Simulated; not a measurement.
**Stretching the linear Mg-F chain**

Wanted: energy, moment and open channels of the linear Mg-F chain from 12 % compression to 30 % stretch.

Method: DFT PBE, plane waves, PAW; relaxation of a chain's period, in the first sound run; inputs show where later runs differ.

**1. Set-up**

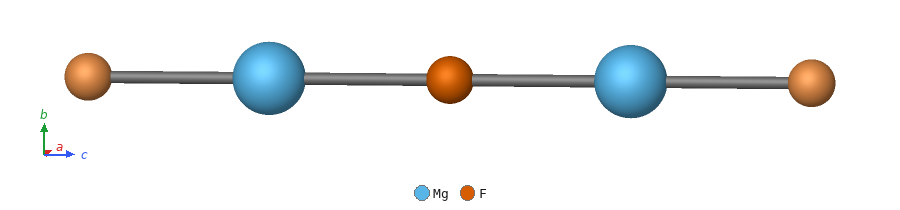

The starting structure, seen from the side, with the c axis across the page (magnesium blue, fluorine orange). Some periodic images of atoms are drawn too.

The cell holds 2 atoms: 1 Mg and 1 F. Cell: a = 7.500 Å, b = 7.500 Å, c = 3.841 Å, α = 90.0°, β = 90.0°, γ = 90.0°. Vacuum lies along a and b. The structure's axis is c.

**2. The relaxed wire**

Band widths follow the bond lengths, so the chain is relaxed first. The atoms and the third cell vector are free; the box across stays fixed as vacuum. Moments are seeded so that a magnetic state can form if it lies lower. A Fermi-Dirac smearing is set since the result may be a metal. The pressure printed is a third of the stress's trace over the whole box, vacuum included; only the stress along the axis is relaxed.

File input.yaml:

```yaml
crystal:
  lattice:
    - [7.5, 0.0, 0.0]
    - [0.0, 7.5, 0.0]
    - [0.0, 0.0, 3.8412]
  atoms:
    - { symbol: Mg, position: [0.5, 0.5, 0.0], spin: 0.5 }
    - { symbol: F, position: [0.5, 0.5, 0.5] }
magnetization:
  spin_polarized: true
kpoints:
  mp_grid: { grid: [1, 1, 21] }
scf:
  occupations: { method: fermi_dirac, width: 0.05 }
hamiltonian:
  xc: pbe
relax:
  cell: { fix: [a, b, alpha, beta, gamma] }
  max_steps: 60
```

The run is started by

```sh
$ dft run input.yaml --threads 4 --pin off --max-ram 8192MiB --backend cpu --events-out ev --progress --plain --runs-dir out
```

Numbers of over 12 decimals in the logs are rounded to 6 here.

The program printed:

```text
Engine: dft, aarch64-unknown-linux-gnu
Pseudopotentials: kind: paw
Pseudopotential: Mg, paw, valence charge 10, recommended cutoff 420 eV (normal), Mg.paw
Pseudopotential: F, paw, valence charge 7, recommended cutoff 420 eV (normal), F.paw
Functional definition: PBE
  parameter kappa = 0.804
  parameter beta = 0.066725
  exchange = pbe_x(kappa = kappa, mu = beta*pi^2/3)
  correlation = pbe_c(beta = beta)
Crystal: 2 atoms, lattice volume = 216.067 Å³
Basis set: ecut = 420 eV, 4213 PW (Γ), exchange–correlation on 108×108×54 points (8 copies of the dense FFT grid, shifted against one another)
Bands: 13, of which v1, the nominal top of the filled ones, is band 9 counted from 1 (8 counted from 0)
Symmetry: 16 space group operations
Space group: P4/mmm (ITA 123), of the structure as read, at distance tolerance 6.0e-5 Å
Magnetic group: BNS 123.339 (UNI 999), of the structure as read, at distance tolerance 6.0e-5 Å
k-points: 11 of 21
Non-local potential: Mg, projectors of the file, l = 0: 3, l = 1: 2, l = 2: 1
Non-local potential: F, projectors of the file, l = 0: 2, l = 1: 2, l = 2: 1
PAW form: soft (Blöchl's): semilocal exchange-correlation on the pseudo side does not see the compensation charge
PAW one-centre angular grid: Mg, 110 points (default); XC on 64 Gauss nodes
PAW one-centre angular grid: F, 110 points (default); XC on 64 Gauss nodes
Initial density: superposition of atomic densities (neutral atoms: chi_scale 0, normalization atom)
Starting moments: Σ|m| = 0.5 μB on 1 of 2 sites
Initial wavefunctions: pseudopotential atomic-orbital guess
Functional: x = pbe(κ = 0.804, μ = 0.219515), c = pbe(β = 0.066725)
SCF iter   1: F=—  HF=-2733.981105 eV  |F-HF|=—  |Δ(HF+E_count)|=         —  Δρ=2.62e-2 (↑2.62e-2 ↓2.52e-2)  dr2=3.71e0  dr2_m=5.08e-1  M=0.044 μB ∫|m|=0.048 μB  β_m=0.30  ethr=3.10e-3  ⟨swp⟩=5.7  Hψ=1670  notcnv=0
preconditioner: auto → none  [metal: Δε(μ)=0.131 eV  Ē_g=11.819 eV  σ=0.050 eV  W_gap=0.45  n_scr=14 (ndim 8)  ℏωp=6.7 eV  f_vac=0.663  D(μ)=0.81/eV (n_scr^D=0)  sad-step TF]
SCF iter   2: F=—  HF=-2733.105536 eV  |F-HF|=—  |Δ(HF+E_count)|=   8.76e-1  Δρ=1.42e-2 (↑1.42e-2 ↓1.34e-2)  dr2=9.66e-1  dr2_m=2.54e-1  M=0.035 μB ∫|m|=0.039 μB  β_m=0.30  ethr=3.10e-3  ⟨swp⟩=2.3  Hψ=648  notcnv=0
SCF iter   3: F=—  HF=-2732.835098 eV  |F-HF|=—  |Δ(HF+E_count)|=   2.70e-1  Δρ=9.85e-3 (↑9.85e-3 ↓9.73e-3)  dr2=1.61e-1  dr2_m=1.28e-1  M=0.027 μB ∫|m|=0.031 μB  β_m=0.30  ethr=3.10e-3  ⟨swp⟩=2.3  Hψ=490  notcnv=0
SCF iter   4: F=—  HF=-2732.795107 eV  |F-HF|=—  |Δ(HF+E_count)|=   4.00e-2  Δρ=5.88e-3 (↑5.83e-3 ↓5.88e-3)  dr2=1.64e-2  dr2_m=6.38e-2  M=0.022 μB ∫|m|=0.024 μB  β_m=0.30  ethr=9.44e-4  ⟨swp⟩=2.1  Hψ=582  notcnv=0
SCF iter   5: F=—  HF=-2732.797842 eV  |F-HF|=—  |Δ(HF+E_count)|=   2.73e-3  Δρ=4.09e-3 (↑3.97e-3 ↓4.09e-3)  dr2=9.03e-4  dr2_m=3.20e-2  M=0.017 μB ∫|m|=0.019 μB  β_m=0.30  ethr=9.67e-5  ⟨swp⟩=2.0  Hψ=461  notcnv=0
SCF iter   6: F=—  HF=-2732.801409 eV  |F-HF|=—  |Δ(HF+E_count)|=   3.57e-3  Δρ=2.92e-3 (↑2.92e-3 ↓2.82e-3)  dr2=1.65e-3  dr2_m=1.60e-2  M=0.014 μB ∫|m|=0.016 μB  β_m=0.30  ethr=5.31e-6  ⟨swp⟩=2.0  Hψ=613  notcnv=0
Mixer restart at iter 6: flushing history
spin-set hold released at iteration 6 (site moments contracting): the magnetisation degrees of freedom join the quasi-Newton model from the next iteration; the mixer history was flushed
SCF iter   7: F=—  HF=-2732.802442 eV  |F-HF|=—  |Δ(HF+E_count)|=   1.03e-3  Δρ=2.03e-3 (↑2.03e-3 ↓2.00e-3)  dr2=3.75e-5  dr2_m=8.03e-3  M=0.012 μB ∫|m|=0.013 μB  β_m=0.61  ethr=5.31e-6  ⟨swp⟩=2.0  Hψ=379  notcnv=0
SCF iter   8: F=—  HF=-2732.805401 eV  |F-HF|=—  |Δ(HF+E_count)|=   2.96e-3  Δρ=9.89e-4 (↑9.89e-4 ↓9.55e-4)  dr2=5.06e-3  dr2_m=8.08e-5  M=0.005 μB ∫|m|=0.005 μB  β_m=0.48  ethr=2.21e-7  ⟨swp⟩=3.0  Hψ=578  notcnv=0
SCF iter   9: F=—  HF=-2732.803995 eV  |F-HF|=—  |Δ(HF+E_count)|=   1.41e-3  Δρ=3.10e-5 (↑3.10e-5 ↓2.73e-5)  dr2=4.85e-7  dr2_m=1.41e-6  M=0.003 μB ∫|m|=0.003 μB  β_m=0.67  ethr=2.21e-7  ⟨swp⟩=3.0  Hψ=553  notcnv=0
SCF iter  10: F=—  HF=-2732.804218 eV  |F-HF|=—  |Δ(HF+E_count)|=   2.23e-4  Δρ=1.51e-5 (↑1.51e-5 ↓1.44e-5)  dr2=3.66e-8  dr2_m=3.99e-7  M=0.002 μB ∫|m|=0.002 μB  β_m=0.83  ethr=5.88e-10  ⟨swp⟩=5.0  Hψ=1031  notcnv=0
SCF iter  11: F=—  HF=-2732.804222 eV  |F-HF|=—  |Δ(HF+E_count)|=   4.07e-6  Δρ=4.65e-6 (↑4.53e-6 ↓4.65e-6)  dr2=9.15e-9  dr2_m=3.67e-8  M=0.001 μB ∫|m|=0.001 μB  β_m=0.89  ethr=2.16e-10  ⟨swp⟩=4.5  Hψ=932  notcnv=0
SCF iter  12: F=—  HF=-2732.804223 eV  |F-HF|=—  |Δ(HF+E_count)|=   4.03e-7  Δρ=1.64e-6 (↑1.64e-6 ↓1.63e-6)  dr2=1.21e-9  dr2_m=4.65e-9  M=0.000 μB ∫|m|=0.000 μB  β_m=0.95  ethr=5.38e-11  ⟨swp⟩=3.8  Hψ=805  notcnv=0
SCF iter  13: F=—  HF=-2732.804223 eV  |F-HF|=—  |Δ(HF+E_count)|=   5.35e-8  Δρ=3.94e-7 (↑3.82e-7 ↓3.94e-7)  dr2=1.83e-10  dr2_m=2.03e-10  M=0.000 μB ∫|m|=0.000 μB  β_m=0.91  ethr=7.10e-12  ⟨swp⟩=3.5  Hψ=753  notcnv=0
SCF iter  14: F=-2732.804223 eV  HF=-2732.804223 eV  |F-HF|=1.64e-11  |Δ(HF+E_count)|=   1.57e-9  Δρ=9.10e-8 (↑9.10e-8 ↓8.94e-8)  dr2=5.89e-12  dr2_m=9.97e-12  M=0.000 μB ∫|m|=0.000 μB  ethr=1.07e-12  ⟨swp⟩=2.8  Hψ=645  notcnv=0
WARN: the starting moments were not kept: the SCF closed with an absolute magnetisation of 2.9e-6 μB, where they sum to 0.5 μB in size (1 site). That is at most 0.1 of that sum. Measured as dr2_m measures the in/out step, that magnetisation stands 1.7e-12 eV from none, at or under the dr2_threshold of 1.0e-7 eV: it is no larger than a step whose dr2_m would equal this threshold. The system may hold no moment; this SC [...]
SCF 1 converged in 14 iterations: F = -2732.804223 eV  dr2 = 5.89e-12
  greatest PAW one-centre occupation: 1.000 electrons in one spin orbital (limit 2), on the Mg atom at site 0 (counted from 0), in its partial waves of l = 0
relax step   1: F+E_penalty+E_count = -2732.80422285 eV  Δ(F+E_penalty+E_count) = +0.000e0 eV  max|allowed force component| = 9.466e-30 eV/Å  Δτ_max = 0.0000 Å  P = -0.507 GPa  Ω = 216.067 Å³  fix = [a, b, alpha, beta, gamma]  reactions: a -0.309, b -0.309 GPa  (14 SCF iters, dr2 threshold 1.00e-7 eV, accepted)
Crystal: 2 atoms, lattice volume = 214.976 Å³
Basis set: ecut = 420 eV, 4197 PW (Γ), exchange–correlation on 108×108×54 points (8 copies of the dense FFT grid, shifted against one another)
Initial density: handed on by an earlier stage of this run
Starting moments: Σ|m| = 0.5 μB on 1 of 2 sites; this step starts from the density that it was given
Initial wavefunctions: those handed on with the density
[...]
preconditioner: auto → none  [insulator: Δε(μ)=0.268 eV  Ē_g=9.209 eV  σ=0.050 eV  W_gap=0.73  n_scr=14 (ndim 8)  ℏωp=6.7 eV  f_vac=0.656  D(μ)=0.79/eV (n_scr^D=0)  ε∞_Penn≈1.5]
SCF iter   2: F=—  HF=-2732.816617 eV  |F-HF|=—  |Δ(HF+E_count)|=   3.55e-4  Δρ=2.58e-4 (↑2.58e-4 ↓2.26e-4)  dr2=1.78e-4  dr2_m=3.91e-5  M=0.000 μB ∫|m|=0.001 μB  β_m=0.35  ethr=9.29e-6  ⟨swp⟩=2.0  Hψ=356  notcnv=0
SCF iter   3: F=—  HF=-2732.816607 eV  |F-HF|=—  |Δ(HF+E_count)|=   1.09e-5  Δρ=1.49e-4 (↑1.49e-4 ↓1.26e-4)  dr2=5.98e-5  dr2_m=1.39e-5  M=0.000 μB ∫|m|=0.000 μB  β_m=0.53  ethr=1.05e-6  ⟨swp⟩=1.0  Hψ=286  notcnv=0
SCF iter   4: F=—  HF=-2732.816611 eV  |F-HF|=—  |Δ(HF+E_count)|=   4.46e-6  Δρ=1.27e-5 (↑1.27e-5 ↓1.22e-5)  dr2=3.66e-7  dr2_m=6.48e-8  M=0.000 μB ∫|m|=0.000 μB  β_m=0.73  ethr=3.52e-7  ⟨swp⟩=2.4  Hψ=447  notcnv=0
iter 5 did not close the SCF: its close was put off for a magnetic moment that had not settled (scf_convergence_deferred on its scf_iter line)
SCF iter   5: F=-2732.816611 eV  HF=-2732.816611 eV  |F-HF|=8.99e-9  |Δ(HF+E_count)|=   2.04e-7  Δρ=1.38e-6 (↑1.17e-6 ↓1.38e-6)  dr2=4.27e-9  dr2_m=2.25e-9  M=0.000 μB ∫|m|=0.000 μB  β_m=0.75  ethr=1.18e-9  ⟨swp⟩=4.1  Hψ=852  notcnv=0
iter 6 did not close the SCF: its close was put off for a magnetic moment that had not settled (scf_convergence_deferred on its scf_iter line)
SCF iter   6: F=-2732.816611 eV  HF=-2732.816611 eV  |F-HF|=5.25e-10  |Δ(HF+E_count)|=   1.02e-8  Δρ=3.43e-7 (↑2.42e-7 ↓3.43e-7)  dr2=1.30e-10  dr2_m=1.38e-10  M=0.000 μB ∫|m|=0.000 μB  β_m=0.88  ethr=2.51e-11  ⟨swp⟩=1.3  Hψ=843  notcnv=0
SCF iter   7: F=-2732.816611 eV  HF=-2732.816611 eV  |F-HF|=1.91e-11  |Δ(HF+E_count)|=  6.97e-10  Δρ=6.11e-8 (↑5.38e-8 ↓6.11e-8)  dr2=3.36e-12  dr2_m=5.40e-12  M=0.000 μB ∫|m|=0.000 μB  ethr=1.00e-12  ⟨swp⟩=1.0  Hψ=847  notcnv=0
the starting moments were not kept: the SCF closed with an absolute magnetisation of 5.1e-6 μB, where they sum to 0.5 μB in size (1 site). That is at most 0.1 of that sum. Measured as dr2_m measures the in/out step, that magnetisation stands 1.3e-12 eV from none, at or under the dr2_threshold of 2.0e-7 eV: it is no larger than a step whose dr2_m would equal this threshold.
SCF 3 converged in 7 iterations: F = -2732.816611 eV  dr2 = 3.36e-12
relax step   3: F+E_penalty+E_count = -2732.81661124 eV  Δ(F+E_penalty+E_count) = -6.717e-3 eV  max|allowed force component| = 1.830e-28 eV/Å  Δτ_max = 0.0000 Å  P = -0.191 GPa  Ω = 211.952 Å³  energy of the carried Pulay correction = +1.243e-3 eV  fix = [a, b, alpha, beta, gamma]  reactions: a -0.320, b -0.320 GPa  (7 SCF iters, dr2 threshold 2.00e-7 eV, accepted)
[...]
relax step   4: F+E_penalty+E_count = -2732.81658054 eV  Δ(F+E_penalty+E_count) = +3.070e-5 eV  max|allowed force component| = 6.311e-30 eV/Å  Δτ_max = 0.0000 Å  P = -0.214 GPa  Ω = 212.228 Å³  energy of the carried Pulay correction = +1.159e-3 eV  fix = [a, b, alpha, beta, gamma]  reactions: a -0.319, b -0.319 GPa  (6 SCF iters, dr2 threshold 1.11e-8 eV, accepted)
Initial wavefunctions: pseudopotential atomic-orbital guess (no wavefunctions were taken with the density)
iter 1 solved again at ethr=9.29e-8 eV; its pass at ethr=3.10e-3 eV (dr2=1.58e-5 eV) is discarded
SCF iter   1: F=—  HF=-2732.815598 eV  |F-HF|=—  |Δ(HF+E_count)|=         —  Δρ=2.77e-5 (↑2.77e-5 ↓2.76e-5)  dr2=8.96e-7  dr2_m=1.26e-12  M=-0.000 μB ∫|m|=0.000 μB  β_m=0.30  ethr=9.29e-8  ⟨swp⟩=3.1  Hψ=2590  notcnv=0
preconditioner: auto → none  [insulator: Δε(μ)=0.269 eV  Ē_g=9.159 eV  σ=0.050 eV  W_gap=0.73  n_scr=14 (ndim 8)  ℏωp=6.7 eV  f_vac=0.653  D(μ)=0.79/eV (n_scr^D=0)  ε∞_Penn≈1.5]
SCF iter   2: F=—  HF=-2732.815599 eV  |F-HF|=—  |Δ(HF+E_count)|=   6.05e-7  Δρ=1.72e-5 (↑1.72e-5 ↓1.72e-5)  dr2=3.16e-7  dr2_m=7.32e-13  M=-0.000 μB ∫|m|=0.000 μB  β_m=0.45  ethr=5.27e-9  ⟨swp⟩=2.0  Hψ=360  notcnv=0
SCF iter   3: F=—  HF=-2732.815600 eV  |F-HF|=—  |Δ(HF+E_count)|=   6.77e-7  Δρ=6.90e-6 (↑6.90e-6 ↓6.89e-6)  dr2=6.17e-8  dr2_m=1.78e-13  M=-0.000 μB ∫|m|=0.000 μB  β_m=0.47  ethr=1.86e-9  ⟨swp⟩=2.3  Hψ=368  notcnv=0
SCF iter   4: F=—  HF=-2732.815600 eV  |F-HF|=—  |Δ(HF+E_count)|=   1.12e-7  Δρ=6.76e-7 (↑6.74e-7 ↓6.76e-7)  dr2=9.53e-10  dr2_m=1.72e-14  M=-0.000 μB ∫|m|=0.000 μB  β_m=0.68  ethr=3.63e-10  ⟨swp⟩=2.0  Hψ=386  notcnv=0
SCF iter   5: F=-2732.815600 eV  HF=-2732.815600 eV  |F-HF|=1.05e-11  |Δ(HF+E_count)|=   6.23e-9  Δρ=5.03e-8 (↑4.98e-8 ↓5.03e-8)  dr2=6.68e-12  dr2_m=3.18e-15  M=-0.000 μB ∫|m|=0.000 μB  ethr=1.00e-12  ⟨swp⟩=4.6  Hψ=1370  notcnv=0
the starting moments were not kept: the SCF closed with an absolute magnetisation of 1.2e-7 μB, where they sum to 0.5 μB in size (1 site). That is at most 0.1 of that sum. Measured as dr2_m measures the in/out step, that magnetisation stands 7.7e-16 eV from none, at or under the dr2_threshold of 2.0e-11 eV: it is no larger than a step whose dr2_m would equal this threshold.
SCF 5 converged in 5 iterations: F = -2732.815600 eV  dr2 = 6.68e-12
relax step   5: F+E_penalty+E_count = -2732.81559983 eV  Δ(F+E_penalty+E_count) = +9.807e-4 eV  max|allowed force component| = 1.262e-29 eV/Å  Δτ_max = 0.0000 Å  P = -0.225 GPa  Ω = 212.228 Å³  fix = [a, b, alpha, beta, gamma]  reactions: a -0.327, b -0.327 GPa  stress off target by 2.13e-2 GPa on what of the cell is left free  SCF on the basis re-selected at this cell (its energy is not comparable with the rows above)  (5 SCF iters)
basis re-selected at this cell: Δ(F+E_penalty+E_count) = +9.807e-4 eV, ΔP = -0.011 GPa vs the last step (what re-selecting the basis moved, of the pressure what is left beyond the Pulay correction that the steps carried, after the strain that the cell walked since its last selection, with what the two solves' SCF thresholds leave and, on support functions, any second-order correction that the steps lacked; it is no m [...]
SCF converged after 5 iterations
Magnetization: -0.0000 μB (8.5000 up, 8.5000 down)
Absolute magnetization: 0.0000 μB (∫|ρ↑−ρ↓|, with the PAW one-centre terms)
Spin contamination: 0.0000 ħ² per cell (⟨S²⟩ above its minimum at these occupations)
Per-site moments (μB) at R_I (Å): [(-7.025890915655347e-9, 0.778168), (5.112398512836563e-9, 0.778168)]
Free energy (F): -2732.815600 eV
Harris-Foulkes:  -2732.815600 eV  (|F-HF|=1.05e-11)
Internal energy: -2732.809264 eV  (E = F + TS)
E sigma→0 (E₀):  -2732.812432 eV
Entropy (-TS):   -0.006336 eV (-3.168 meV/atom)
Fermi energy:    -1.840351 eV
--- Per-component energies (eV) ---
  E_band       = -544.703641
  E_kinetic    = 280.795973
  E_local      = -4252.723241  (includes V_loc(G=0)·N_el)
  E_nonlocal   = 169.063919
  E_hartree    = 1745.384872
  E_xc         = -106.889732
  E_vxc        = -137.072173  (∫ρ·V_xc dr)
  E_paw        = -493.601455  (= ΣΔE_a)
  E_vpaw       = -95.539806  (= ΣTr[D̂ρ^β])
  E_aug_tail   = 0.002052  (compensation charges beyond the density's cutoff)
  E_ewald      = -74.841654
  E_smearing   = -0.006336  (= −TS)
  E_closure    = 0.000000  (closes the sum)
  Σ components = -2732.815600   (vs F -2732.815600, Δ=0.00e0)
--- Forces (eV/Å), atoms counted from 1 ---
  atom   1  Mg     0.00000000    -0.00000000     0.00000000
  atom   2  F      0.00000000     0.00000000     0.00000000
  max |Σ_I F_I| component: 1.01e-28 eV/Å
--- Stress (GPa, compression-positive) ---
       -0.326869       0.000000       0.000000
        0.000000      -0.326869       0.000000
        0.000000       0.000000      -0.021304
  P = ⅓ Tr σ = -0.2250 GPa (-2.250 kbar)
--- Relaxed structure (4 steps of the walk, 4 accepted, 1 SCFs on fresh bases) ---
  F+E_penalty+E_count = -2732.81559983 eV   max|allowed force component| = 1.262e-29 eV/Å   (the final SCF, on the basis selected at the relaxed cell)
  cell:  # Å, volume = 212.2277 Å³
    - [7.5, 0.0, 0.0]
    - [0.0, 7.5, 0.0]
    - [0.0, 0.0, 3.772937]
  atoms:
    - { symbol: Mg, position: [0.5, 0.5, 0.0] }
    - { symbol: F, position: [0.5, 0.5, 0.5] }
```

Wall time 12 s (4 threads of Arm Neoverse N1, shared host); peak memory 0.43 GiB.

Relaxation path:

| step | energy less that of the first step (eV) | largest force component (eV/Å) | pressure (GPa) | volume (Å³) |
| --- | --- | --- | --- | --- |
| 1 | 0.0000 | 0.0000 | -0.51 | 216.07 |
| 2 | -0.0057 | 0.0000 | -0.43 | 214.98 |
| 3 | -0.0124 | 0.0000 | -0.19 | 211.95 |
| 4 | -0.0124 | 0.0000 | -0.21 | 212.23 |
| 5* | -0.0114 | 0.0000 | -0.23 | 212.23 |

Relaxation steps marked * repeat the geometry before them on a plane-wave basis chosen anew for their cell, so energy and pressure can jump there.

The run keeps the 16 symmetry operations that it works with, so distortions that break them were not tested.

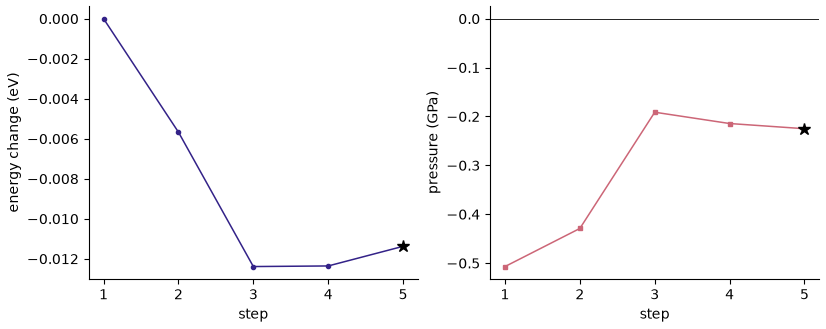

Energy and pressure along the relaxation. Stars mark steps on a basis chosen anew.

| cell as run | before | after | change |
| --- | --- | --- | --- |
| c (Å) | 3.841 | 3.773 | -1.8 % |

Final coordinates:

```cif
data_structure
_symmetry_space_group_name_H-M 'P 1'
_symmetry_Int_Tables_number 1
_cell_length_a 7.5000
_cell_length_b 7.5000
_cell_length_c 3.7729
_cell_angle_alpha 90.000
_cell_angle_beta 90.000
_cell_angle_gamma 90.000
_cell_volume 212.23
loop_
_atom_site_label
_atom_site_type_symbol
_atom_site_fract_x
_atom_site_fract_y
_atom_site_fract_z
_atom_site_occupancy
Mg1 Mg 0.50000 0.50000 0.00000 1
F2 F 0.50000 0.50000 0.50000 1
```

This step gave:

- energy at zero smearing: -2732.8124 eV
- cell length along the wire: 3.773 Å

The cell's length comes to 3.773 Å with no moment.

[end of part 1 of 3]

[Logs are printed without paths, hosts, clocks, repeated set-up lines and the standing remarks that a program may print on its own settings, such as how far it seeks lower states.]

[Hosts, paths, dates, database ids (printed as entryN), source tags and the programs' standing remarks are cut or masked in the printed files.]
